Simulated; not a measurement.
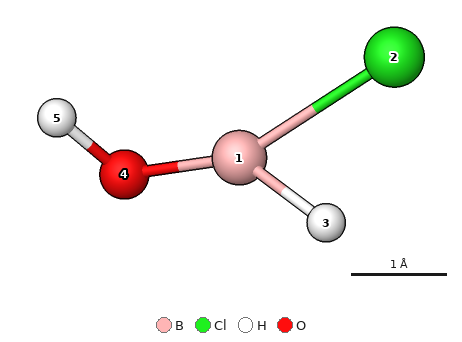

The structure as given in the input (ball-and-stick view, seen at a tilt; atoms are numbered from 1 in the order of the input).

## BH₂ClO: geometry relaxation (part 1 of 2)

System: BH₂ClO.
Method: RKS B3LYP-D4/def2-SVPD.

The input holds or restrains some coordinates. It belongs to a series of runs on one base structure; here: pulled along the bonds that form and break, towards end B. Figures and captions count atoms from 1; the log counts them from 0 in places.

**Output**
```
The last accepted step is kept in [file] (removed where the run ends without a failure and the disk answers)
Engine: dft, aarch64-unknown-linux-gnu
Functional definition: B3LYP
  parameter a0 = 0.2
  parameter ax = 0.72
  parameter ac = 0.81
  exchange = (1 - a0 - ax)*slater_x + ax*b88_x + a0*exact_x
  correlation = (1 - ac)*vwn_rpa_c + ac*lyp_c
748 factors; their error is unknown
mean field evaluation 1: about -15268.2477 eV, gradient 4.7e1 eV
mean field evaluation 2: about -15255.6084 eV, gradient 9.4e1 eV
mean field evaluation 4: about -15272.2022 eV, gradient 4.5e0 eV
mean field evaluation 8: about -15272.3201 eV, gradient 1.1e-1 eV
mean field -15272.32014381 eV, -561.2474133346 hartree, gradient 7.2e-5 eV, S^2 0.000000; 0 other end points of the search recorded, 0 dependent functions left out
the calculation of the forces begins
reference -15272.32037758 eV, -561.2474219255 hartree; 16, 16 occupied and 70, 70 virtual orbitals, 748 factors
relax step   1: F+E_penalty+E_count = -15272.42651445 eV  Δ(F+E_penalty+E_count) = +0.000e0 eV  max|allowed force component| = 3.779e0 eV/Å  E_restraint = 34.03365179 eV  max|allowed force component, restraints' pulls added| = 4.326e1 eV/Å  Δτ_max = 0.0000 Å  (27 SCF iters, accepted)
  distance Cl 1 - H 2 = 1.8886 Å
  distance B 0 - Cl 1 = 2.0601 Å
  distance B 0 - H 2 = 1.3900 Å
these checks for a lower state are left out or cut short: starts, cluster_reference, orbital_swaps, neighbouring_geometries, increment
748 factors; their error is unknown
mean field evaluation 16: about -15269.5707 eV, gradient 2.3e1 eV
mean field -15270.67726523 eV, -561.1870386604 hartree, gradient 6.1e-6 eV, S^2 0.000000; 0 other end points of the search recorded, 0 dependent functions left out
[... from here on the field's lines of each further geometry are left out, up to the last ...]
relax step   2: F+E_penalty+E_count = -15270.80094049 eV  Δ(F+E_penalty+E_count) = +1.626e0 eV  max|allowed force component| = 7.034e0 eV/Å  E_restraint = 18.85198495 eV  max|allowed force component, restraints' pulls added| = 2.800e1 eV/Å  Δτ_max = 0.1986 Å  (43 SCF iters, accepted)
relax step   3: F+E_penalty+E_count = -15269.74333802 eV  Δ(F+E_penalty+E_count) = +1.058e0 eV  max|allowed force component| = 1.337e1 eV/Å  E_restraint = 7.77679020 eV  max|allowed force component, restraints' pulls added| = 1.463e1 eV/Å  Δτ_max = 0.1946 Å  (36 SCF iters, accepted)
relax step   4: F+E_penalty+E_count = -15270.94606577 eV  Δ(F+E_penalty+E_count) = -1.203e0 eV  max|allowed force component| = 8.619e0 eV/Å  E_restraint = 2.11083180 eV  max|allowed force component, restraints' pulls added| = 9.905e0 eV/Å  Δτ_max = 0.1952 Å  (37 SCF iters, accepted)
relax step   5: F+E_penalty+E_count = -15272.08906766 eV  Δ(F+E_penalty+E_count) = -1.143e0 eV  max|allowed force component| = 3.896e0 eV/Å  E_restraint = 0.08153367 eV  max|allowed force component, restraints' pulls added| = 3.526e0 eV/Å  Δτ_max = 0.1962 Å  (36 SCF iters, accepted)
relax step   6: F+E_penalty+E_count = -15272.29226100 eV  Δ(F+E_penalty+E_count) = -2.032e-1 eV  max|allowed force component| = 2.403e0 eV/Å  E_restraint = 0.05567884 eV  max|allowed force component, restraints' pulls added| = 2.403e0 eV/Å  Δτ_max = 0.1939 Å  (36 SCF iters, accepted)
relax step   7: F+E_penalty+E_count = -15272.44347996 eV  Δ(F+E_penalty+E_count) = -1.512e-1 eV  max|allowed force component| = 1.258e0 eV/Å  E_restraint = 0.01521329 eV  max|allowed force component, restraints' pulls added| = 1.234e0 eV/Å  Δτ_max = 0.2000 Å  (35 SCF iters, accepted)
relax step   8: F+E_penalty+E_count = -15272.52705672 eV  Δ(F+E_penalty+E_count) = -8.358e-2 eV  max|allowed force component| = 8.209e-1 eV/Å  E_restraint = 0.02431710 eV  max|allowed force component, restraints' pulls added| = 5.649e-1 eV/Å  Δτ_max = 0.1025 Å  (35 SCF iters, accepted)
relax step   9: F+E_penalty+E_count = -15272.50120765 eV  Δ(F+E_penalty+E_count) = +2.585e-2 eV  max|allowed force component| = 1.799e0 eV/Å  E_restraint = 0.03525638 eV  max|allowed force component, restraints' pulls added| = 1.685e0 eV/Å  Δτ_max = 0.1904 Å  (35 SCF iters, rejected (line search))
relax step  10: F+E_penalty+E_count = -15272.54500797 eV  Δ(F+E_penalty+E_count) = -1.795e-2 eV  max|allowed force component| = 9.235e-1 eV/Å  E_restraint = 0.02132332 eV  max|allowed force component, restraints' pulls added| = 9.235e-1 eV/Å  Δτ_max = 0.0926 Å  (36 SCF iters, accepted)
relax step  11: F+E_penalty+E_count = -15272.56081402 eV  Δ(F+E_penalty+E_count) = -1.581e-2 eV  max|allowed force component| = 8.297e-1 eV/Å  E_restraint = 0.02067474 eV  max|allowed force component, restraints' pulls added| = 3.814e-1 eV/Å  Δτ_max = 0.1000 Å  (30 SCF iters, accepted)
relax step  12: F+E_penalty+E_count = -15272.56375827 eV  Δ(F+E_penalty+E_count) = -2.944e-3 eV  max|allowed force component| = 8.189e-1 eV/Å  E_restraint = 0.02071662 eV  max|allowed force component, restraints' pulls added| = 3.187e-1 eV/Å  Δτ_max = 0.0273 Å  (30 SCF iters, accepted)
relax step  13: F+E_penalty+E_count = -15272.58828780 eV  Δ(F+E_penalty+E_count) = -2.453e-2 eV  max|allowed force component| = 7.102e-1 eV/Å  E_restraint = 0.02081213 eV  max|allowed force component, restraints' pulls added| = 1.067e-1 eV/Å  Δτ_max = 0.2000 Å  (34 SCF iters, accepted)
relax step  14: F+E_penalty+E_count = -15272.54684927 eV  Δ(F+E_penalty+E_count) = +4.144e-2 eV  max|allowed force component| = 1.544e0 eV/Å  E_restraint = 0.01590597 eV  max|allowed force component, restraints' pulls added| = 1.544e0 eV/Å  Δτ_max = 0.1936 Å  (34 SCF iters, rejected (line search))
relax step  15: F+E_penalty+E_count = -15272.53452817 eV  Δ(F+E_penalty+E_count) = +5.376e-2 eV  max|allowed force component| = 1.825e0 eV/Å  E_restraint = 0.01937140 eV  max|allowed force component, restraints' pulls added| = 1.825e0 eV/Å  Δτ_max = 0.0940 Å  (35 SCF iters, rejected (line search))
relax step  16: F+E_penalty+E_count = -15272.59128726 eV  Δ(F+E_penalty+E_count) = -2.999e-3 eV  max|allowed force component| = 7.216e-1 eV/Å  E_restraint = 0.01904366 eV  max|allowed force component, restraints' pulls added| = 1.055e-1 eV/Å  Δτ_max = 0.0456 Å  (32 SCF iters, accepted)
relax step  17: F+E_penalty+E_count = -15272.59377390 eV  Δ(F+E_penalty+E_count) = -2.487e-3 eV  max|allowed force component| = 7.634e-1 eV/Å  E_restraint = 0.01603234 eV  max|allowed force component, restraints' pulls added| = 3.654e-1 eV/Å  Δτ_max = 0.0975 Å  (29 SCF iters, accepted)
relax step  18: F+E_penalty+E_count = -15272.60045512 eV  Δ(F+E_penalty+E_count) = -6.681e-3 eV  max|allowed force component| = 6.969e-1 eV/Å  E_restraint = 0.01751921 eV  max|allowed force component, restraints' pulls added| = 2.541e-1 eV/Å  Δτ_max = 0.0714 Å  (31 SCF iters, accepted)
relax step  19: F+E_penalty+E_count = -15272.60274595 eV  Δ(F+E_penalty+E_count) = -2.291e-3 eV  max|allowed force component| = 6.852e-1 eV/Å  E_restraint = 0.01779862 eV  max|allowed force component, restraints' pulls added| = 1.547e-1 eV/Å  Δτ_max = 0.0215 Å  (29 SCF iters, accepted)
the calculation of the forces begins
reference -15272.49809146 eV, -561.2539527902 hartree; 16, 16 occupied and 70, 70 virtual orbitals, 748 factors
relax step  20: F+E_penalty+E_count = -15272.60646022 eV  Δ(F+E_penalty+E_count) = -3.714e-3 eV  max|allowed force component| = 6.520e-1 eV/Å  E_restraint = 0.01767735 eV  max|allowed force component, restraints' pulls added| = 1.369e-2 eV/Å  Δτ_max = 0.0918 Å  (31 SCF iters, accepted)
  distance Cl 1 - H 2 = 1.3388 Å
  distance B 0 - Cl 1 = 3.0723 Å
  distance B 0 - H 2 = 2.3827 Å
```

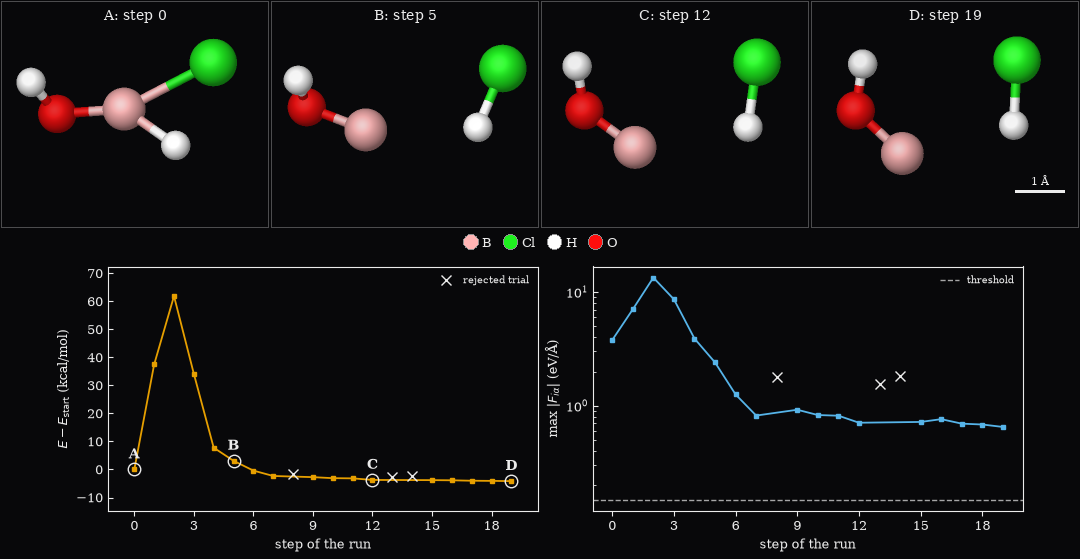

Frames of the restrained relaxation (ball-and-stick view, seen on its broad side) above the curves, on which the letters mark them (the first geometry is step 0 here and step 1 in the log).

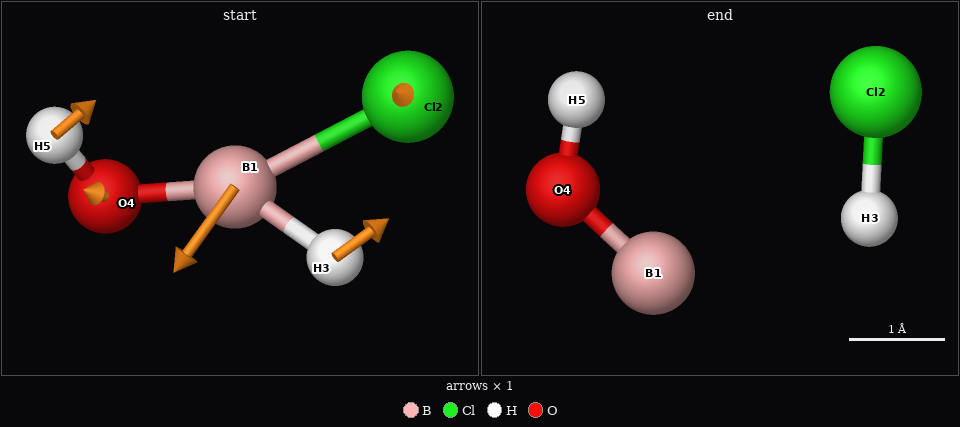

Before (left) and after (right) the restrained relaxation, at one scale (ball-and-stick view, seen on its broad side). The orange arrows give the displacements, at true length. The atom that moves furthest after the best rigid fit is B1 (1.12 Å). By element the largest moves are B 1.12 Å, H 0.73 Å, Cl 0.32 Å, O 0.32 Å. Among the contacts that change: B1–Cl2 2.060 → 3.072 Å, B1–H3 1.390 → 2.383 Å, Cl2–H3 1.889 → 1.339 Å, B1–O4 1.410 → 1.295 Å. New bonds form: Cl2–H3 (1.89 → 1.34 Å). Bonds break: B1–Cl2 (2.06 → 3.07 Å). Among the angles that change: B1–O4–H5 109.5° → 123.5°. After 19 geometry steps the energy has fallen by 4.15 kcal/mol. The largest force component goes from 3.8 to 0.65 eV/Å. The line search rejected the trial steps at points 8, 13, 14 (counted from 0) and went back. (Atoms are counted from 1 in the order of the input.)

```
748 factors; their error is unknown
mean field -15272.49785041 eV, -561.2539439318 hartree, gradient 7.2e-6 eV, S^2 0.000000; 1 other end points of the search recorded, 0 dependent functions left out
the calculation of the forces begins
reference -15272.49809146 eV, -561.2539527902 hartree; 16, 16 occupied and 70, 70 virtual orbitals, 748 factors
Total energy: -15272.60670127 eV, -561.2579441269 hartree
Atom 0 at    -0.237465     0.239443    -1.063544 Å, force    -0.011463     0.069436    -0.179965 eV/Å
Atom 1 at     1.214277    -0.356972     1.577570 Å, force     0.447113     0.334002    -0.475559 eV/Å
Atom 2 at     1.610067     0.229443     0.440995 Å, force    -0.453286    -0.407556     0.651979 eV/Å
Atom 3 at    -1.390965    -0.265531    -0.760741 Å, force     0.013693     0.004730    -0.009643 eV/Å
Atom 4 at    -1.581015    -0.693084     0.086220 Å, force     0.003942    -0.000611     0.013188 eV/Å
Dipole moment:    -0.324243    -0.186554     0.175202 e Å
```

**Trajectory as extended XYZ (Å, eV, eV/Å), 20 frames, from step=1 to step=20**
```
5
Properties=species:S:1:pos:R:3:forces:R:3 step=1 energy=-15272.42651
B     0.0000    0.0000    0.0000    3.7794   0.2478  -1.7190
Cl    1.1911    0.0000    1.6808   -2.3950  -0.1590   2.0350
H     1.3757    0.0000   -0.1988   -3.4618   0.2163  -2.9546
O    -1.2211    0.0000   -0.7050    1.6692  -1.9262   2.9254
H    -1.7308   -0.8467   -0.4965    0.4082   1.6211  -0.2867
5
Properties=species:S:1:pos:R:3:forces:R:3 step=2 energy=-15270.80094
B    -0.1724    0.0047   -0.0985    7.0342   0.7108  -0.8727
Cl    1.2908   -0.0016    1.7133   -0.6406  -0.1459   1.6307
H     1.5089    0.0024   -0.1129   -3.5031   0.1178  -1.0083
O    -1.2737   -0.0081   -0.7235   -2.2477  -1.0049   0.5428
H    -1.7387   -0.8441   -0.4979   -0.6428   0.3222  -0.2926
5
Properties=species:S:1:pos:R:3:forces:R:3 step=3 energy=-15269.74334
B    -0.3213    0.0169   -0.2233   13.3662   1.1022   3.6862
Cl    1.4123   -0.0034    1.7250    1.5280  -0.0571  -0.9685
H     1.6120    0.0019    0.0211   -1.8182   0.0319   2.6728
O    -1.3362   -0.0125   -0.7416  -11.8915  -0.3156  -5.2313
H    -1.7518   -0.8496   -0.5007   -1.1846  -0.7615  -0.1592
5
Properties=species:S:1:pos:R:3:forces:R:3 step=4 energy=-15270.94607
B    -0.3947    0.0443   -0.3148    8.6186   1.2208   2.0866
Cl    1.5451   -0.0051    1.7116    1.4493  -0.0467  -2.2836
H     1.7132   -0.0002    0.1880   -0.9470   0.0227   3.5028
O    -1.4666   -0.0177   -0.7973   -7.7280   0.3259  -3.4350
H    -1.7821   -0.8680   -0.5069   -1.3928  -1.5227   0.1292
```

Time and hardware: the B3LYP-D4/def2-SVPD relaxation behind this (5 atoms in its input) took 53 s of wall time on one thread of Arm Neoverse V1, with a peak memory of 0.14 GiB. Launch command: `dft run input.yaml --threads 1 --pin off --max-ram 2048MiB --backend cpu --events-out ev --progress --plain --runs-dir out`. The host was shared with other jobs. The program was a development build.
